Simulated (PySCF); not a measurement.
# SeO (Selenium monoxide): levels of theory compared

We compute a comparison of 6 runs (UB3LYP/def2-TZVPPD, UCAM-B3LYP/def2-TZVPPD, UM06-2X/def2-TZVPPD, UPBE/def2-TZVPPD, UPBE0/def2-TZVPPD, USVWN5/def2-TZVPPD) of SeO (Selenium monoxide). Input form: a Python script.

The calculation is run with PySCF 2.14.0.

3 further runs of the same task are left out: 1 that didn't finish, 2 set aside as unsound or not needed. Runs told in other sessions of the task aren't counted.

### Step 1. The system as given

SeO: 2 atoms, total charge 0, spin state triplet. As SMILES, `O=[Se]`. The O1–Se2 distance was set to 2.888 Å, away from the relaxed value.

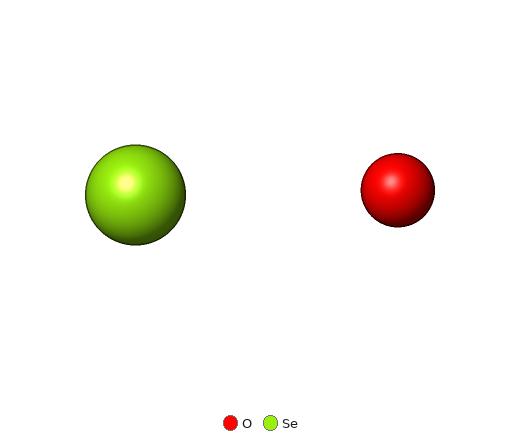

The structure, seen from a chosen angle (oxygen red, selenium green).

### Step 2. The energy at UB3LYP/def2-TZVPPD (run 1)

Input file input.py:

```python
from pyscf import gto, dft

mol = gto.Mole()
mol.atom = '''
O      0.000000     0.000000    -2.425256
Se     0.000000     0.000000     3.031518
'''
mol.charge = 0
mol.basis = 'def2-tzvppd'
mol.max_memory = 1860
mol.verbose = 4
mol.spin = 2
mol.unit = 'bohr'
mol.build()

mf = dft.UKS(mol)
mf.xc = 'b3lyp'
mf.grids.level = 5
mf.conv_tol = 1e-10
mf.kernel()
if not mf.converged:
    mf = mf.newton().run(mf.mo_coeff, mf.mo_occ)

etot = mf.e_tot
print(f'total energy: {etot:.8f} hartree')
```

The run is started by

```sh
$ OMP_NUM_THREADS=1 python input.py
```

Output:

```text
PySCF version 2.14.0

[INPUT] num. atoms = 2
[INPUT] num. electrons = 42
[INPUT] charge = 0
[INPUT] spin (= nelec alpha-beta = 2S) = 2
[INPUT] symmetry False subgroup None
[INPUT] Mole.unit = bohr
[INPUT] Symbol           X                Y                Z      unit          X                Y                Z       unit  Magmom
[INPUT]  1 O      0.000000000000   0.000000000000  -1.283390205847 AA    0.000000000000   0.000000000000  -2.425256000000 Bohr   0.0
[INPUT]  2 Se     0.000000000000   0.000000000000   1.604210240094 AA    0.000000000000   0.000000000000   3.031518000000 Bohr   0.0

nuclear repulsion = 49.8463011295685
number of shells = 33
number of NR pGTOs = 167
number of NR cGTOs = 97
basis = def2-tzvppd
ecp = {}

[... 34 lines left out ...]
WARN: HOMO -0.25348406987 >= LUMO -0.253484069870089
[... 5 lines left out ...]
WARN: HOMO -0.0947664026851703 >= LUMO -0.0965358801036489
[... 114 lines left out ...]
SCF not converged.
SCF energy = -2476.60357579488 after 50 cycles  <S^2> = 2.8076072  2S+1 = 3.497203
[... 56 lines left out ...]
converged SCF energy = -2476.60357580131  <S^2> = 2.8076129  2S+1 = 3.4972062
total energy: -2476.60357580 hartree
```

It took 39 s on 1 thread of Arm Neoverse V2, shared host; peak memory 0.54 GiB.

### Step 3. The energy at UCAM-B3LYP/def2-TZVPPD (run 2)

Input file job.py:

```python
from pyscf import gto, dft

mol = gto.M(
    atom='''
O        0.000000       0.000000      -1.283390
Se       0.000000       0.000000       1.604210
''',
    max_memory=1860,
    verbose=3,
    spin=2,
    basis='def2-tzvppd',
)

ks = dft.UKS(mol)
ks.xc = 'cam-b3lyp'
ks.conv_tol = 1e-10
ks.grids.level = 5
ks.kernel()
if not ks.converged:
    ks = ks.newton().run(ks.mo_coeff, ks.mo_occ)

e_final = ks.e_tot
print('E(%s) = %.9f' % ('CAM-B3LYP', e_final))
```

The run is started by

```sh
$ OMP_NUM_THREADS=1 python job.py
```

Output:

```text
WARN: HOMO -0.272201444919313 >= LUMO -0.272201444919407

WARN: HOMO -0.0494796483846421 >= LUMO -0.103522167455701

SCF not converged.
SCF energy = -2476.63175662632 after 50 cycles  <S^2> = 2.3496822  2S+1 = 3.224706
converged SCF energy = -2476.67572665744  <S^2> = 2.8020178  2S+1 = 3.494005
E(CAM-B3LYP) = -2476.675726657
```

Wall time 3.2 min (1 thread of Arm Neoverse V2, shared host); peak memory 0.56 GiB.

Runs 3 to 4 aren't shown in full; the table further down has their settings and results.

### Step 4. A single-point energy at UPBE0/def2-TZVPPD (run 5)

Input file input.py:

```python
from pyscf import gto, dft

system = gto.M(
    atom=[
    ('O', (0.000000, 0.000000, -1.283390)),
    ('Se', (0.000000, 0.000000, 1.604210)),
],
    spin=2,
    max_memory=1860,
    verbose=3,
    basis='def2-tzvppd',
    charge=0,
)

mf = dft.UKS(system, xc='pbe0')
mf.conv_tol = 1e-10
mf.grids.level = 5
mf.kernel()
if not mf.converged:
    mf = mf.newton().run(mf.mo_coeff, mf.mo_occ)

etot = mf.e_tot
print('E = %.10f Eh' % etot)
```

The run is started by

```sh
$ OMP_NUM_THREADS=1 python input.py
```

Output:

```text
WARN: HOMO -0.257396207917668 >= LUMO -0.257396207917745

WARN: HOMO -0.0872394990712692 >= LUMO -0.107183923190297

converged SCF energy = -2476.18545112271  <S^2> = 2.8565086  2S+1 = 3.5250581
E = -2476.1854511227 Eh
```

It took 25 s on 1 thread of Arm Neoverse V2, shared host; peak memory 0.47 GiB.

### Step 5. A single-point energy at USVWN5/def2-TZVPPD (run 6)

Input file job.py:

```python
from pyscf import gto, dft

mol = gto.M(
    atom='''
O      0.000000     0.000000    -2.425256
Se     0.000000     0.000000     3.031518
''',
    basis='def2-tzvppd',
    max_memory=1860,
    charge=0,
    spin=2,
    verbose=3,
    unit='bohr',
)

mf = dft.UKS(mol, xc='svwn')
mf.grids.level = 5
mf.conv_tol = 1e-10
mf.kernel()
if not mf.converged:
    mf = mf.newton().run(mf.mo_coeff, mf.mo_occ)

e_tot = mf.e_tot
print('Final energy', e_tot)
```

The run is started by

```sh
$ OMP_NUM_THREADS=1 python job.py
```

Output:

```text
WARN: HOMO -0.248026946497345 >= LUMO -0.248026946497434

WARN: HOMO -0.323329637460075 >= LUMO -0.329053460879968

WARN: HOMO -0.218217884512424 >= LUMO -0.232971726847754

SCF not converged.
SCF energy = -2472.60582483387 after 50 cycles  <S^2> = 2.5303242  2S+1 = 3.3348608
converged SCF energy = -2472.61823989299  <S^2> = 2.3688881  2S+1 = 3.2365958
Final energy -2472.6182398929855
```

It took 70 s on 1 thread of Arm Neoverse V2, shared host; peak memory 0.34 GiB.

### Step 6. Overview of the runs

```csv
run,level,energy (Eh),dipole moment (D),HOMO energy (eV),LUMO energy (eV),wall time
1,UB3LYP/def2-TZVPPD,-2476.603576,2.02,-7.43,-5.98,39 s
2,UCAM-B3LYP/def2-TZVPPD,-2476.675727,1.18,-8.68,-3.89,3.2 min
3,UM06-2X/def2-TZVPPD,-2476.522986,6.42,-8.18,-4.90,68 s
4,UPBE/def2-TZVPPD,-2476.147679,1.91,-6.75,-6.51,32 s
5,UPBE0/def2-TZVPPD,-2476.185451,3.70,-7.41,-5.71,25 s
6,USVWN5/def2-TZVPPD,-2472.618240,2.08,-7.12,-7.03,70 s
```

### Step 7. Results

| quantity | value |
| --- | --- |
| run 6: total energy | -2472.61824 Eh |
| run 6: dipole moment | 2.08 D |
| run 6: HOMO energy (highest over α and β) | -7.12 eV |
| run 6: LUMO energy (lowest over α and β) | -7.03 eV |
| run 6: ⟨S²⟩ | 2.369 |

In words: The dipole moment (its size) runs from 1.18 D (UCAM-B3LYP/def2-TZVPPD) to 6.42 D (UM06-2X/def2-TZVPPD). So wide a spread suggests that the runs ended on unlike SCF solutions, not only an effect of the method. Totals of different functionals can't be ranked against each other. Spin contamination of the reference: run 5 ⟨S²⟩ = 2.86, run 1 ⟨S²⟩ = 2.81, run 2 ⟨S²⟩ = 2.80, run 3 ⟨S²⟩ = 2.71, run 4 ⟨S²⟩ = 2.53, run 6 ⟨S²⟩ = 2.37. Where it is this large, the reference is a mixture of spin states, and values that rest on it are in doubt. All runs together took 7.1 min, the longest 3.2 min.
